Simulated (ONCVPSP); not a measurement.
# An ONCV potential for F, from input to tests

Task: generate the file, and judge it by its errors in other configurations, its logarithmic derivatives, its ghosts and its cutoff.

The numbers are computed with ONCVPSP 4.0.1.1 (patched build) (PBEsol, scalar-relativistic, spin-unpolarised reference atom).

### Step 1. Settings

Typed settings, in words:

```
element                 : fluorine (F, Z = 9)
type                    : optimised norm-conserving Vanderbilt (ONCV)
frozen core             : [He]
valence charge          : 7
reference configuration : 2s2 2p4.75 (charge +0.25)
partial waves           : 2s: rc 0.65 bohr, ncon 4, nbas 8, qcut 8.1 1/bohr, 1 projector; 2p: rc 1.25 bohr, ncon 4, nbas 9, qcut 11 1/bohr, 3 projectors, debl 1 Ha; d scattering state at 0.13 Ha: rc 1.05 bohr, ncon 3, nbas 7, qcut 10.8 1/bohr, 2 projectors, debl 3.6 Ha
local potential         : polynomial inside 0.40 bohr (lpopt 5, dvloc0 -1 Ha)
core correction         : Teter function, fcfact 4.5, rcfact 1.25
```

The nodes and maxima of the atom's own shells, from an earlier all-electron run, set the scale for the radii.

All-electron outer shells of the reference configuration (PBEsol, scalar-relativistic, ld1.x):

```json
{"shell": "1s", "level (eV)": "-665.80", "outermost node (bohr)": "–", "outermost maximum (bohr)": "0.11"}
{"shell": "2s", "level (eV)": "-33.75", "outermost node (bohr)": "0.24", "outermost maximum (bohr)": "0.76"}
{"shell": "2p", "level (eV)": "-14.98", "outermost node (bohr)": "–", "outermost maximum (bohr)": "0.70"}
```

### Step 2. The generation run

Contents of F.dat:

```
# ATOM AND REFERENCE CONFIGURATION
# atsym  z   nc   nv     iexc    psfile
  F 9.00    1    2  -116133      upf
#
#   n    l    f
    1    0    2.00
    2    0    2.00
    2    1    4.75
#
# PSEUDOPOTENTIAL AND OPTIMIZATION
# lmax
    2
#
#   l,   rc,      ep,       ncon, nbas, qcut
    0    0.65    0.00    4    8    8.10
    1    1.25    0.00    4    9   11.00
    2    1.05    0.13    3    7   10.80
#
# LOCAL POTENTIAL
# lloc, lpopt,  rc(5),   dvloc0
    4    5    0.40   -1.00
#
# VANDERBILT-KLEINMAN-BYLANDER PROJECTORs
# l, nproj, debl
    0    1    1.70
    1    3    1.00
    2    2    3.60
#
# MODEL CORE CHARGE
# icmod, fcfact, rcfact
    3    4.50    1.25
#
# LOG DERIVATIVE ANALYSIS
# epsh1, epsh2, depsh
   -3.00    5.00    0.02
#
# OUTPUT GRID
# rlmax, drl
    6.00    0.01
#
# TEST CONFIGURATIONS
# ncnf
    4
# nvcnf
#   n    l    f
    2
    2    0    2.00
    2    1    5.00
#
    2
    2    0    2.00
    2    1    4.00
#
    2
    2    0    2.00
    2    1    3.00
#
    2
    2    0    1.00
    2    1    6.00
#
```

On the command line:

```bash
$ oncvpsp.x < F.dat > F.out
```

Output in F.out (without the consistency checks and plot data):

```text
ONCVPSP  (Optimized Norm-Conservinng Vanderbilt PSeudopotential)
scalar-relativistic version 4.0.1.1, modified

#   n    l    f        energy (Ha)
    1    0    2.00    -2.4467743E+01
    2    0    2.00    -1.2403153E+00
    2    1    4.75    -5.5047429E-01

Reference configufation results
  iterations    20
  all-electron total energy (Ha)   -9.93285832D+01

Begin loop to  construct optimized pseudo wave functions
and semi-local pseudopoentials for all angular momenta

Calculating optimized projector #   1

 for l=   0

    Fraction of norm inside rc  0.223761
    Optimizing pswf for qcut=   8.10 a_B^-1,  ecut=  32.78 Ha
    Residual kinetic energy error=  1.56D-02 Ha

    Energy error per electron        Cutoff
         Ha          eV             Ha
         0.01000     0.27211       37.11
         0.00100     0.02721      207.77
         0.00010     0.00272      391.28
         0.00001     0.00027      447.70

   Wellstate for l =  1  n =  3
     eigenvalue =   0.4495
     asymptotic potential =   0.9495
     half-point radius =  3.8043

   Wellstate for l =  1  n =  4
     eigenvalue =   1.4495
     asymptotic potential =   1.9495
     half-point radius =  3.9246

Calculating optimized projector #   1

 for l=   1

    Fraction of norm inside rc  0.696599
    Optimizing pswf for qcut=  11.01 a_B^-1,  ecut=  60.65 Ha
    Residual kinetic energy error=  1.62D-06 Ha

    Energy error per electron        Cutoff
         Ha          eV             Ha
         0.01000     0.27211       33.66
         0.00100     0.02721       42.91
         0.00010     0.00272       50.29
         0.00001     0.00027       56.04

Calculating optimized projector #   2

 for l=   1

    Fraction of norm inside rc  0.098483
    Optimizing pswf for qcut=  11.01 a_B^-1,  ecut=  60.65 Ha
    Residual kinetic energy error=  9.84D-07 Ha

    Energy error per electron        Cutoff
         Ha          eV             Ha
         0.01000     0.27211       28.61
         0.00100     0.02721       39.57
         0.00010     0.00272       48.19
         0.00001     0.00027       54.93

Calculating optimized projector #   3

 for l=   1

    Fraction of norm inside rc  0.067828
    Optimizing pswf for qcut=  11.01 a_B^-1,  ecut=  60.65 Ha
    Residual kinetic energy error=  2.55D-06 Ha

    Energy error per electron        Cutoff
         Ha          eV             Ha
         0.01000     0.27211       30.13
         0.00100     0.02721       41.45
         0.00010     0.00272       50.35
         0.00001     0.00027       57.06

   Wellstate for l =  2  n =  3
     eigenvalue =   0.1300
     asymptotic potential =   0.6300
     half-point radius = 13.1358

   Wellstate for l =  2  n =  4
     eigenvalue =   3.7300
     asymptotic potential =   4.2300
     half-point radius =  2.2988

Calculating optimized projector #   1

 for l=   2

    Fraction of norm inside rc  0.000224
    Optimizing pswf for qcut=  10.79 a_B^-1,  ecut=  58.22 Ha
    Residual kinetic energy error=  2.05D-09 Ha

    Energy error per electron        Cutoff
         Ha          eV             Ha
         0.01000     0.27211        0.46
         0.00100     0.02721        1.57
         0.00010     0.00272        6.38
         0.00001     0.00027       17.45

Calculating optimized projector #   2

 for l=   2

    Fraction of norm inside rc  0.128778
    Optimizing pswf for qcut=  10.79 a_B^-1,  ecut=  58.22 Ha
    Residual kinetic energy error=  1.06D-05 Ha

    Energy error per electron        Cutoff
         Ha          eV             Ha
         0.01000     0.27211       23.24
         0.00100     0.02721       36.89
         0.00010     0.00272       48.52
         0.00001     0.00027       58.53

Construct Vanderbilt / Kleinmman-Bylander projectors

B matrix Hermiticity error, ll=   1
   1   2    5.1779E-05
   1   3   -9.7269E-05
   2   3    2.4295E-05

  Orthonormal projector coefficients  6.5985E+00 -3.2434E+00 -2.6523E+00

B matrix Hermiticity error, ll=   2
   1   2    4.0622E-06

  Orthonormal projector coefficients -2.6748E+01 -1.9191E+00

Model core correction analysis
  based on d2Exc/dn_idn_j

d2excae - all-electron derivatives

   -5.539545D-02   -4.866470D-02
   -4.866615D-02   -4.820046D-02

d2excps - pseudofunction derivatives with no core correction

   -5.459534D-02   -5.109027D-02
   -5.109106D-02   -4.971086D-02

rms 2nd derivative error    1.916056E-03

rmatch, rhocmatch    0.3316   17.4778

Teter function model core charge with specified parameters

d2excps - pseudofunction derivatives with core correction

   -5.375405D-02   -5.056904D-02
   -5.056961D-02   -4.929971D-02

rms 2nd derivative error    1.669747E-03

Pseudoatom total energy  -23.780909

Diagnostic tests using Vanderbilt-Kleinman-Bylander pseudopotentials
  1 or more projectors used as specified by nproj input data

   l    rcore       rmatch      e in        delta e   norm test  slope test

   0   0.6518857   0.6716784  -1.2403153  -0.0000263   1.0000028   0.9999559

   1   1.2512710   1.2892623  -0.5504743  -0.0000057   1.0000527   1.0000669
   1   1.2512710   1.2892623   0.4495257  -0.0000019   1.0001247   1.0001247
   1   1.2512710   1.2892623   1.4495257   0.0000059   1.0001668   1.0001668

   2   1.0519859   1.0839265   0.1300000  -0.0000306   1.0000756   1.0000756
   2   1.0519859   1.0839265   3.7300000   0.0000163   1.0002454   1.0002454

 Testing for bound ghosts
   n   l    E NL Schr. Eq   E Basis Diag.   E Cutoff

   1   0       -1.240342       -1.070783    437.92

   2   1       -0.550480       -0.545227    319.04

 Testing for highly-localized positive-energy ghosts
       l    <radius>/rc     E Basis Diag.   E Cutoff

       2        0.917440       13.561758    229.80  WARNING - GHOST(+)

Test configuration 0

   n   l     f        eae           eps        diff
   1   0  2.0000  -24.46774300
   2   0  2.0000   -1.24031527   -1.24034153   -2.63D-05
   2   1  4.7500   -0.55047429   -0.55048002   -5.73D-06

    Total energies and differences
      AE_ref= -9.93285832D+01  AE_tst= -9.93285832D+01  dif=  0.00D+00
      PS_ref= -2.37809087D+01  PS_tst= -2.37809087D+01  dif= -4.62D-14
      PSP excitation error=  4.62D-14

Test configuration 1

   n   l     f        eae           eps        diff
   1   0  2.0000  -24.29729709
   2   0  2.0000   -1.09221012   -1.09208562    1.25D-04
   2   1  5.0000   -0.40614829   -0.40630462   -1.56D-04

    Total energies and differences
      AE_ref= -9.93285832D+01  AE_tst= -9.94479506D+01  dif= -1.19D-01
      PS_ref= -2.37809087D+01  PS_tst= -2.39003083D+01  dif= -1.19D-01
      PSP excitation error=  3.23D-05

Test configuration 2

   n   l     f        eae           eps        diff
   1   0  2.0000  -25.05871057
   2   0  2.0000   -1.73391728   -1.73407502   -1.58D-04
   2   1  4.0000   -1.03707069   -1.03554974    1.52D-03

    Total energies and differences
      AE_ref= -9.93285832D+01  AE_tst= -9.87380723D+01  dif=  5.91D-01
      PS_ref= -2.37809087D+01  PS_tst= -2.31908083D+01  dif=  5.90D-01
      PSP excitation error=  4.10D-04

Test configuration 3

   n   l     f        eae           eps        diff
   1   0  2.0000  -26.01773783
   2   0  2.0000   -2.48991970   -2.48839361    1.53D-03
   2   1  3.0000   -1.79621314   -1.78818885    8.02D-03

    Total energies and differences
      AE_ref= -9.93285832D+01  AE_tst= -9.73313756D+01  dif=  2.00D+00
      PS_ref= -2.37809087D+01  PS_tst= -2.17882610D+01  dif=  1.99D+00
      PSP excitation error=  4.56D-03

Test configuration 4

   n   l     f        eae           eps        diff
   1   0  2.0000  -24.31933639
   2   0  1.0000   -1.11006569   -1.10951796    5.48D-04
   2   1  6.0000   -0.42201467   -0.42299939   -9.85D-04

    Total energies and differences
      AE_ref= -9.93285832D+01  AE_tst= -9.87608925D+01  dif=  5.68D-01
      PS_ref= -2.37809087D+01  PS_tst= -2.32141502D+01  dif=  5.67D-01
      PSP excitation error=  9.32D-04
```

Wall time 5.5 s (1 thread of Neoverse-N1, shared host).

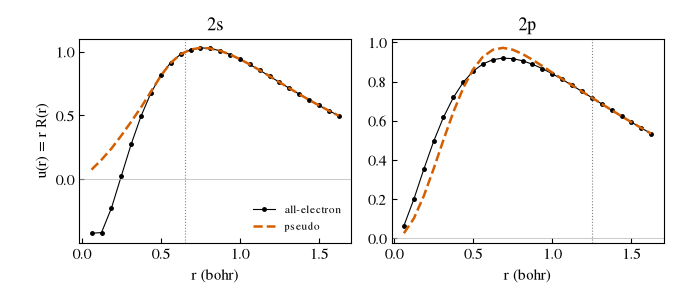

All-electron and pseudo partial waves (2s, 2p), with the matching radii dotted. The curves join 26 sampled radii.

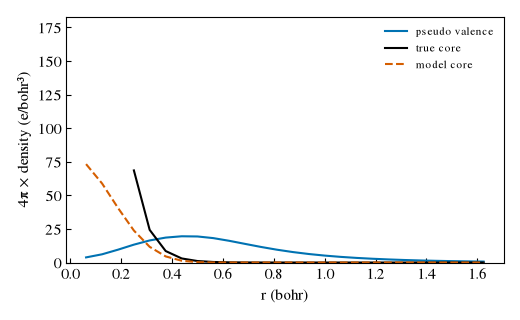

Valence density, true core and model core. The true core is left out near the nucleus, where the program caps it.

### Step 3. The configuration tests of the same run

Energies count from the reference configuration 2s2 2p4.75; the error is all-electron less pseudo.

| valence configuration | charge | ΔE all-electron (eV) | error AE − PS (meV) |
| --- | --- | --- | --- |
| 2s2 2p5 | 0 | -3.248 | +0.9 |
| 2s2 2p4 | +1 | 16.069 | +11 |
| 2s2 2p3 | +2 | 54.347 | +124 |
| 2s1 2p6 | 0 | 15.448 | +25 |

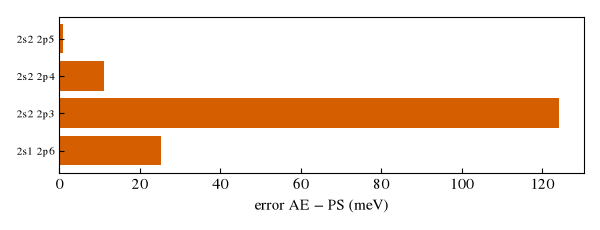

Error of the potential in each test configuration.

### Step 4. Logarithmic derivatives

Taken from the files of the generation run. The phase is arctan(r·R′/R) of the radial function R, unwrapped, with energies in Ha. A pole is an energy at which the radial function vanishes at the test radius. The pseudo phase is shifted by a multiple of π to meet the all-electron one at the reference energy. Levels narrower than the energy grid can be missing from the poles. The last column is the largest difference on the grid between −0.5 and +0.5 Ha.

| channel | radius (bohr) | reference (Ha) | poles AE | poles PS | window around the reference with phases within 0.05 rad (Ha) | largest difference near zero (rad) |
| --- | --- | --- | --- | --- | --- | --- |
| s | 0.66 | -1.24 | none | none | the whole range | 0.003 |
| p | 1.27 | -0.55 | 0.60 | 0.60 | the whole range | 0.000 |
| d | 1.06 | 0.13 | none | none | the whole range | 0.000 |

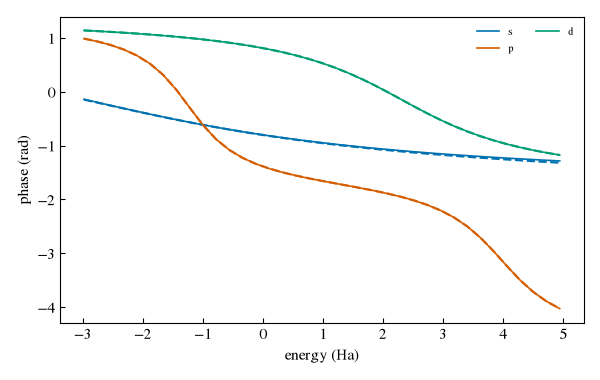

Phases by channel: all-electron solid, pseudo dashed.

### Step 5. Plane-wave cutoff and ghosts

From the same output: the cutoffs (Ha) at which the residual kinetic energy of the hardest occupied pseudo-wave falls to 1 and 0.1 mHa per electron are 208 Ha and 391 Ha.

The program's own ghost test: no bound ghost flagged; GHOST(+) flagged for d at 369.0 eV.

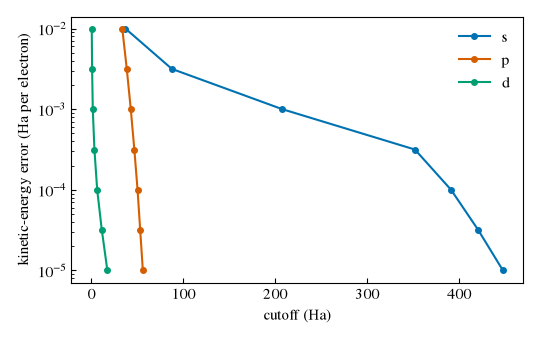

Convergence profile of the first projector's wave in each channel.

### Step 6. What came out

```
                                                quantity                  value
  cutoffs for 1 and 0.1 mHa per electron, occupied waves      208 Ha and 391 Ha
                                            bound ghosts             none found
                                          GHOST(+) flags            d at 369 eV
                            largest test error (AE − PS)  +124 meV, for 2s2 2p3
largest phase difference near zero energy, channels read              0.003 rad
 rms error of d²Exc/dn², without and with the model core      1.92 and 1.67 mHa
```

In words: By total energies transferability is fair for so large an energy: the largest error is 124 meV on 54.3 eV, for 2s2 2p3. That test lies far up in energy; among those under 40 eV, nearer to bonding, the largest error is 25 meV. It counts as very hard, with 208 Ha needed at the looser tolerance. At the looser tolerance the 2s wave is the slowest; 2p needs 43 Ha. It is free of bound ghosts as far as tested. Near zero energy the phases of the channels with partial waves agree within 0.003 rad. The program also flags highly localised states, GHOST(+) (d).
